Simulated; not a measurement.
SnH3Cl: geometry relaxation

- system: SnH3Cl
- method: RKS PBE0-D4/def2-mTZVP

The input holds or restrains some coordinates. It belongs to a series of runs on one base structure; here: pulled along the bonds that form and break, towards end B. Figures and captions count atoms from 1; the log counts them from 0 in places.

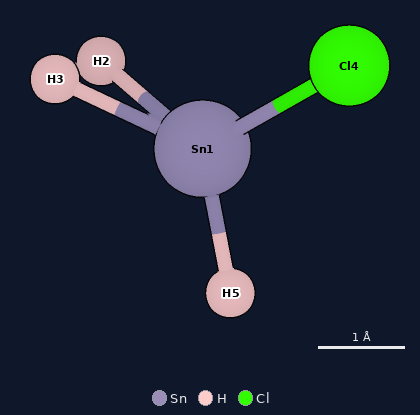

**Figure 1.** The starting structure (ball-and-stick view, seen at a tilt; atoms are numbered from 1 in the order of the input). Sticks mark near contacts. Bond lengths as drawn: Cl–Sn 2.41 Å and H–Sn 1.74 to 1.94 Å.

The input
```yaml
crystal:
  periodic: [false, false, false]
  atoms:
    - { symbol: Sn, position_ang: [0.0, 0.0, 0.0] }
    - { symbol: H, position_ang: [1.2376, 0.0, 1.4939] }
    - { symbol: H, position_ang: [1.8209, 0.0, 0.6694] }
    - { symbol: Cl, position_ang: [-1.1351, 1.9666, -0.8025] }
    - { symbol: H, position_ang: [-0.8195, -1.4198, -0.5794] }
basis:
  gaussian: { orbitals: def2-mTZVP }
hamiltonian:
  xc: pbe0
  dispersion: d4
relax:
  f_tol: 0.15
  max_steps: 25
  restrain:
    - { distance: [1, 2], at: 0.66, k: 30.0 }
    - { distance: [0, 1], at: 2.94, k: 30.0 }
    - { distance: [0, 2], at: 2.94, k: 30.0 }
```

Command:
```bash
dft run input.yaml --threads 1 --pin off --max-ram 2048MiB --backend cpu --events-out ev --progress --plain --runs-dir out
```

The program's output
```
The last accepted step is kept in [file] (removed where the run ends without a failure and the disk answers)
Engine: dft, aarch64-unknown-linux-gnu
Functional definition: PBE0
  parameter a = 0.25
  parameter kappa = 0.804
  parameter beta = 0.06672455060314922
  exchange = (1 - a)*pbe_x(kappa = kappa, mu = beta*pi^2/3) + a*exact_x
  correlation = pbe_c(beta = beta)
796 factors; integrals over basis functions are off by at most 7.8e-4 eV
mean field evaluation 1: about -18393.2419 eV, gradient 2.0e1 eV
mean field evaluation 2: about -18383.8486 eV, gradient 5.5e1 eV
mean field evaluation 4: about -18394.6572 eV, gradient 3.2e0 eV
mean field evaluation 8: about -18394.7201 eV, gradient 6.3e-2 eV
mean field evaluation 16: about -18394.7201 eV, gradient 1.6e-3 eV
mean field evaluation 32: about -18394.3871 eV, gradient 8.6e0 eV
mean field -18395.39374830 eV, -676.0182514041 hartree, gradient 2.8e-6 eV, S^2 0.000000; 3 other end points of the search recorded, 0 dependent functions left out
the calculation of the forces begins
reference -18395.39378137 eV, -676.0182526195 hartree; 21, 21 occupied and 46, 46 virtual orbitals, 796 factors
relax step   1: F+E_penalty+E_count = -18395.46424738 eV  Δ(F+E_penalty+E_count) = +0.000e0 eV  max|allowed force component| = 2.113e0 eV/Å  E_restraint = 31.83746104 eV  max|allowed force component, restraints' pulls added| = 4.663e1 eV/Å  Δτ_max = 0.0000 Å  (148 SCF iters, accepted)
  distance H 1 - H 2 = 1.0100 Å
  distance Sn 0 - H 1 = 1.9399 Å
  distance Sn 0 - H 2 = 1.9400 Å
these checks for a lower state are left out or cut short: starts, cluster_reference, orbital_swaps, neighbouring_geometries, increment
796 factors; integrals over basis functions are off by at most 8.3e-4 eV
mean field -18395.95627019 eV, -676.0389237024 hartree, gradient 2.2e-6 eV, S^2 0.000000; 1 other end points of the search recorded, 0 dependent functions left out
the calculation of the forces begins
reference -18395.95630304 eV, -676.0389249096 hartree; 21, 21 occupied and 46, 46 virtual orbitals, 796 factors
relax step   2: F+E_penalty+E_count = -18396.04868979 eV  Δ(F+E_penalty+E_count) = -5.844e-1 eV  max|allowed force component| = 5.083e0 eV/Å  E_restraint = 17.14645025 eV  max|allowed force component, restraints' pulls added| = 3.471e1 eV/Å  Δτ_max = 0.1950 Å  (79 SCF iters, accepted)
  distance H 1 - H 2 = 0.9852 Å
  distance Sn 0 - H 1 = 2.2198 Å
  distance Sn 0 - H 2 = 2.2198 Å
these checks for a lower state are left out or cut short: starts, cluster_reference, orbital_swaps, neighbouring_geometries, increment
796 factors; integrals over basis functions are off by at most 8.9e-4 eV
mean field evaluation 64: about -18396.3792 eV, gradient 4.3e-4 eV
mean field -18396.37920107 eV, -676.0544661256 hartree, gradient 2.1e-5 eV, S^2 0.000000; 1 other end points of the search recorded, 0 dependent functions left out
the calculation of the forces begins
reference -18396.37923420 eV, -676.0544673431 hartree; 21, 21 occupied and 46, 46 virtual orbitals, 796 factors
relax step   3: F+E_penalty+E_count = -18396.47560585 eV  Δ(F+E_penalty+E_count) = -4.269e-1 eV  max|allowed force component| = 4.366e0 eV/Å  E_restraint = 11.12546691 eV  max|allowed force component, restraints' pulls added| = 2.628e1 eV/Å  Δτ_max = 0.0966 Å  (46 SCF iters, accepted)
  distance H 1 - H 2 = 0.9352 Å
  distance Sn 0 - H 1 = 2.3629 Å
  distance Sn 0 - H 2 = 2.3630 Å
these checks for a lower state are left out or cut short: starts, cluster_reference, orbital_swaps, neighbouring_geometries, increment
796 factors; integrals over basis functions are off by at most 1.2e-3 eV
mean field -18396.90545525 eV, -676.0738056102 hartree, gradient 9.1e-6 eV, S^2 0.000000; 0 other end points of the search recorded, 0 dependent functions left out
the calculation of the forces begins
reference -18396.90548880 eV, -676.0738068429 hartree; 21, 21 occupied and 46, 46 virtual orbitals, 796 factors
relax step   4: F+E_penalty+E_count = -18396.98385796 eV  Δ(F+E_penalty+E_count) = -5.083e-1 eV  max|allowed force component| = 3.120e0 eV/Å  E_restraint = 3.95163468 eV  max|allowed force component, restraints' pulls added| = 1.360e1 eV/Å  Δτ_max = 0.1463 Å  (29 SCF iters, accepted)
  distance H 1 - H 2 = 0.8178 Å
  distance Sn 0 - H 1 = 2.5946 Å
  distance Sn 0 - H 2 = 2.5947 Å
these checks for a lower state are left out or cut short: starts, cluster_reference, orbital_swaps, neighbouring_geometries, increment
796 factors; integrals over basis functions are off by at most 2.3e-3 eV
mean field -18397.88607089 eV, -676.1098425702 hartree, gradient 1.5e-5 eV, S^2 0.000000; 0 other end points of the search recorded, 0 dependent functions left out
the calculation of the forces begins
reference -18397.88610454 eV, -676.1098438068 hartree; 21, 21 occupied and 46, 46 virtual orbitals, 796 factors
relax step   5: F+E_penalty+E_count = -18397.95917399 eV  Δ(F+E_penalty+E_count) = -9.753e-1 eV  max|allowed force component| = 2.235e0 eV/Å  E_restraint = 0.19823664 eV  max|allowed force component, restraints' pulls added| = 2.970e0 eV/Å  Δτ_max = 0.1944 Å  (27 SCF iters, accepted)
  distance H 1 - H 2 = 0.6930 Å
  distance Sn 0 - H 1 = 2.8621 Å
  distance Sn 0 - H 2 = 2.8621 Å
these checks for a lower state are left out or cut short: starts, cluster_reference, orbital_swaps, neighbouring_geometries, increment
796 factors; integrals over basis functions are off by at most 2.1e-3 eV
mean field -18398.56497469 eV, -676.1347918244 hartree, gradient 9.8e-6 eV, S^2 0.000000; 0 other end points of the search recorded, 0 dependent functions left out
the calculation of the forces begins
reference -18398.56500849 eV, -676.1347930666 hartree; 21, 21 occupied and 46, 46 virtual orbitals, 796 factors
relax step   6: F+E_penalty+E_count = -18398.63665376 eV  Δ(F+E_penalty+E_count) = -6.775e-1 eV  max|allowed force component| = 1.153e0 eV/Å  E_restraint = 0.05165272 eV  max|allowed force component, restraints' pulls added| = 9.306e-1 eV/Å  Δτ_max = 0.1947 Å  (28 SCF iters, accepted)
  distance H 1 - H 2 = 0.7112 Å
  distance Sn 0 - H 1 = 2.9197 Å
  distance Sn 0 - H 2 = 2.9197 Å
these checks for a lower state are left out or cut short: starts, cluster_reference, orbital_swaps, neighbouring_geometries, increment
796 factors; integrals over basis functions are off by at most 2.1e-3 eV
mean field evaluation 96: about -18398.8262 eV, gradient 2.1e-4 eV
mean field -18398.82617510 eV, -676.1443907626 hartree, gradient 1.5e-5 eV, S^2 0.000000; 0 other end points of the search recorded, 0 dependent functions left out
the calculation of the forces begins
reference -18398.82620918 eV, -676.1443920150 hartree; 21, 21 occupied and 46, 46 virtual orbitals, 796 factors
relax step   7: F+E_penalty+E_count = -18398.89791678 eV  Δ(F+E_penalty+E_count) = -2.613e-1 eV  max|allowed force component| = 1.242e0 eV/Å  E_restraint = 0.03530468 eV  max|allowed force component, restraints' pulls added| = 5.390e-1 eV/Å  Δτ_max = 0.1957 Å  (28 SCF iters, accepted)
  distance H 1 - H 2 = 0.7085 Å
  distance Sn 0 - H 1 = 2.9393 Å
  distance Sn 0 - H 2 = 2.9393 Å
these checks for a lower state are left out or cut short: starts, cluster_reference, orbital_swaps, neighbouring_geometries, increment
796 factors; integrals over basis functions are off by at most 2.1e-3 eV
mean field -18398.92860604 eV, -676.1481550303 hartree, gradient 2.4e-5 eV, S^2 0.000000; 0 other end points of the search recorded, 0 dependent functions left out
the calculation of the forces begins
reference -18398.92863987 eV, -676.1481562735 hartree; 21, 21 occupied and 46, 46 virtual orbitals, 796 factors
relax step   8: F+E_penalty+E_count = -18399.00084206 eV  Δ(F+E_penalty+E_count) = -1.029e-1 eV  max|allowed force component| = 1.264e0 eV/Å  E_restraint = 0.03608014 eV  max|allowed force component, restraints' pulls added| = 3.835e-1 eV/Å  Δτ_max = 0.1950 Å  (27 SCF iters, accepted)
  distance H 1 - H 2 = 0.7078 Å
  distance Sn 0 - H 1 = 2.9478 Å
  distance Sn 0 - H 2 = 2.9478 Å
these checks for a lower state are left out or cut short: starts, cluster_reference, orbital_swaps, neighbouring_geometries, increment
796 factors; integrals over basis functions are off by at most 2.1e-3 eV
mean field -18398.93488742 eV, -676.1483858668 hartree, gradient 6.5e-6 eV, S^2 0.000000; 0 other end points of the search recorded, 0 dependent functions left out
the calculation of the forces begins
reference -18398.93492118 eV, -676.1483871073 hartree; 21, 21 occupied and 46, 46 virtual orbitals, 796 factors
relax step   9: F+E_penalty+E_count = -18399.00720679 eV  Δ(F+E_penalty+E_count) = -6.365e-3 eV  max|allowed force component| = 1.327e0 eV/Å  E_restraint = 0.03518616 eV  max|allowed force component, restraints' pulls added| = 8.905e-2 eV/Å  Δτ_max = 0.0317 Å  (29 SCF iters, accepted)
  distance H 1 - H 2 = 0.7060 Å
  distance Sn 0 - H 1 = 2.9506 Å
  distance Sn 0 - H 2 = 2.9506 Å
796 factors; integrals over basis functions are off by at most 2.1e-3 eV
mean field evaluation 128: about -18398.9349 eV, gradient 3.3e-5 eV
```

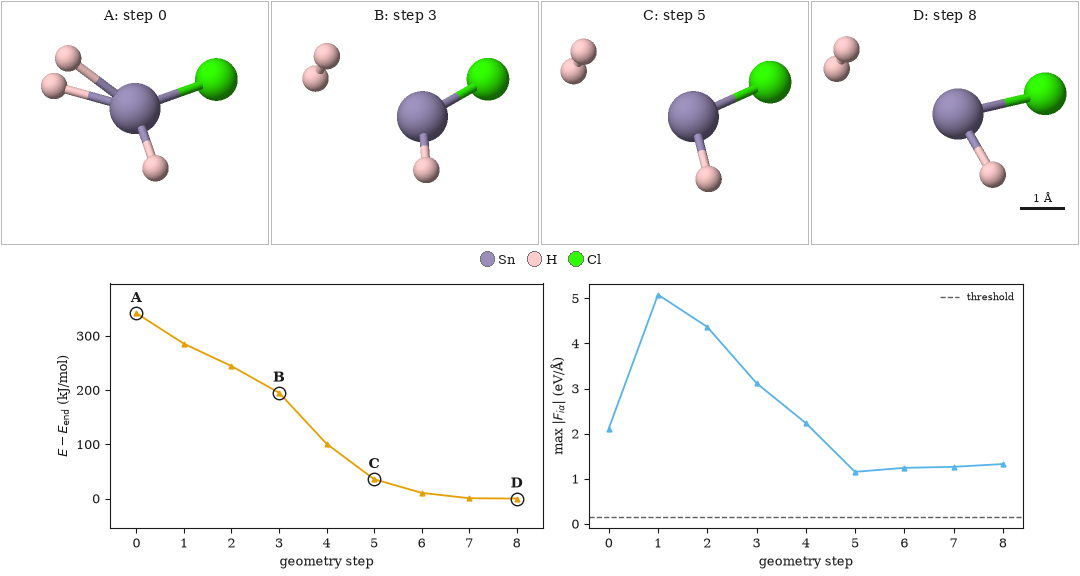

**Figure 2.** Frames of the restrained relaxation (ball-and-stick view, seen at an oblique angle) above the curves, on which the letters mark them (the first geometry is step 0 here and step 1 in the log).

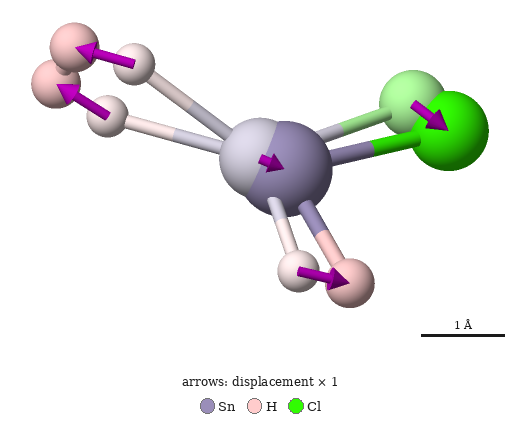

**Figure 3.** Start (faint) and end (solid) with the displacements as pink arrows, at true length (ball-and-stick view, seen at an oblique angle). The two geometries are laid on each other by the best rigid fit. Over 8 geometry steps the energy falls by 341.8 kJ/mol. The largest force component goes from 2.1 to 1.3 eV/Å. The largest moves after the best rigid fit, 0.75 Å, are those of H2 and H3. By element the largest moves are H 0.75 Å, Cl 0.54 Å, Sn 0.32 Å. Distances before and after: Sn1–H2 1.940 → 2.951 Å, H2–H3 1.010 → 0.706 Å, Sn1–H5 1.739 → 1.801 Å. New bonds form: H2–H3 (1.01 → 0.71 Å). Bonds break: Sn1–H2 (1.94 → 2.95 Å), Sn1–H3 (1.94 → 2.95 Å). Among the angles that change: Cl4–Sn1–H5 109.5° → 92.1°. (Atoms are counted from 1 in the order of the input.)

```
mean field -18398.93488742 eV, -676.1483858668 hartree, gradient 6.5e-6 eV, S^2 0.000000; 1 other end points of the search recorded, 0 dependent functions left out
the calculation of the forces begins
reference -18398.93492118 eV, -676.1483871073 hartree; 21, 21 occupied and 46, 46 virtual orbitals, 796 factors
Total energy: -18399.00724055 eV, -676.1510447951 hartree
Atom 0 at    -0.260807     0.019124    -0.187021 Å, force    -0.605378     0.037775    -0.429913 eV/Å
Atom 1 at     1.925131    -0.028212     1.794311 Å, force    -0.562186    -0.015683     1.326789 eV/Å
Atom 2 at     2.333280    -0.028019     1.218194 Å, force     1.064579    -0.014861    -0.970320 eV/Å
Atom 3 at    -1.571124     1.812857    -1.110049 Å, force     0.032814    -0.051738     0.023432 eV/Å
Atom 4 at    -1.322580    -1.228950    -0.934035 Å, force     0.070171     0.044508     0.050012 eV/Å
Dipole moment:     0.497419    -0.415107     0.350647 e Å
```

Trajectory as extended XYZ (Å, eV, eV/Å), 9 frames, from step=1 to step=9
```
5
Properties=species:S:1:pos:R:3:forces:R:3 step=1 energy=-18395.46425
Sn    0.0000    0.0000    0.0000    0.6650  -0.0138   0.4673
H     1.2376    0.0000    1.4939   -2.0175   0.0691   0.6316
H     1.8209    0.0000    0.6694   -0.0788   0.0694  -2.1125
Cl   -1.1351    1.9666   -0.8025    0.7538  -0.6536   0.5336
H    -0.8195   -1.4198   -0.5794    0.6775   0.5288   0.4800
5
Properties=species:S:1:pos:R:3:forces:R:3 step=2 energy=-18396.04869
Sn   -0.1592   -0.0005   -0.1126   -0.3067   1.0859  -0.2216
H     1.3234    0.0003    1.5394    4.5145  -0.1487  -2.4815
H     1.8923    0.0003    0.7351   -0.8380  -0.1486   5.0831
Cl   -1.1341    1.9670   -0.8018   -1.5561   1.5145  -1.0993
H    -0.8185   -1.4204   -0.5787   -1.8137  -2.3031  -1.2808
5
Properties=species:S:1:pos:R:3:forces:R:3 step=3 energy=-18396.47561
Sn   -0.2380    0.0023   -0.1684    1.4295   0.9563   1.0069
H     1.3829   -0.0001    1.5509    3.7474  -0.0987  -2.5012
H     1.9230   -0.0001    0.7874   -1.1114  -0.0987   4.3664
Cl   -1.1395    1.9727   -0.8056   -1.8771   2.0518  -1.3262
H    -0.8245   -1.4281   -0.5829   -2.1884  -2.8107  -1.5459
5
Properties=species:S:1:pos:R:3:forces:R:3 step=4 energy=-18396.98386
Sn   -0.3574    0.0089   -0.2528    3.1050   0.4916   2.1918
H     1.4983   -0.0007    1.5606    2.0861  -0.0508  -1.3510
H     1.9706   -0.0007    0.8930   -0.5797  -0.0508   2.4169
Cl   -1.1597    1.9965   -0.8199   -2.2060   2.7302  -1.5585
H    -0.8479   -1.4571   -0.5994   -2.4054  -3.1201  -1.6991
5
Properties=species:S:1:pos:R:3:forces:R:3 step=5 energy=-18397.95917
Sn   -0.4346    0.0131   -0.3077    2.2351   0.2478   1.5767
H     1.6846   -0.0041    1.6160   -0.8095  -0.0222   1.8617
H     2.0848   -0.0041    1.0502    1.4858  -0.0221  -1.3830
Cl   -1.2664    2.0917   -0.8953   -1.3285   1.0077  -0.9380
H    -0.9645   -1.5497   -0.6818   -1.5830  -1.2111  -1.1174
5
Properties=species:S:1:pos:R:3:forces:R:3 step=6 energy=-18398.63665
Sn   -0.3721    0.0216   -0.2640    0.5243  -0.0510   0.3680
H     1.7879   -0.0066    1.7002   -0.4067  -0.0173   1.1534
H     2.1987   -0.0066    1.1197    0.9521  -0.0173  -0.7672
Cl   -1.3871    2.0830   -0.9805   -0.4810  -0.2314  -0.3392
H    -1.1235   -1.5445   -0.7940   -0.5887   0.3170  -0.4151
5
Properties=species:S:1:pos:R:3:forces:R:3 step=7 energy=-18398.89792
Sn   -0.3091    0.0167   -0.2201   -0.3790  -0.0702  -0.2698
H     1.8676   -0.0109    1.7550   -0.4946  -0.0140   1.2421
H     2.2770   -0.0109    1.1768    1.0067  -0.0139  -0.8792
Cl   -1.4815    1.9769   -1.0470   -0.0690  -0.4408  -0.0483
H    -1.2502   -1.4250   -0.8833   -0.0641   0.5390  -0.0448
5
Properties=species:S:1:pos:R:3:forces:R:3 step=8 energy=-18399.00084
Sn   -0.2611    0.0090   -0.1869   -0.7643  -0.0141  -0.5416
H     1.9223   -0.0197    1.7933   -0.5168  -0.0127   1.2643
H     2.3314   -0.0196    1.2158    1.0205  -0.0125  -0.9070
Cl   -1.5559    1.8352   -1.0994    0.0909  -0.1753   0.0644
H    -1.3327   -1.2581   -0.9414    0.1697   0.2147   0.1200
5
Properties=species:S:1:pos:R:3:forces:R:3 step=9 energy=-18399.00721
Sn   -0.2608    0.0191   -0.1870   -0.6054   0.0378  -0.4299
H     1.9251   -0.0282    1.7943   -0.5622  -0.0157   1.3268
H     2.3333   -0.0280    1.2182    1.0646  -0.0149  -0.9703
Cl   -1.5711    1.8129   -1.1100    0.0328  -0.0517   0.0234
H    -1.3226   -1.2289   -0.9340    0.0702   0.0445   0.0500
```

Results in brief

| quantity | value |
| --- | --- |
| outcome | converged under the restraints of the input |
| total energy | −18399.0072 eV |
| mean-field energy | −18398.9349 eV |
| largest force (length of the vector) at the end, held atoms and coordinates included | 1.441 eV/Å |
| hardware | 1 thread of Arm Neoverse V1, 24 GiB of memory available, shared host |
| wall time | 30 s |
| peak memory | 0.14 GiB |
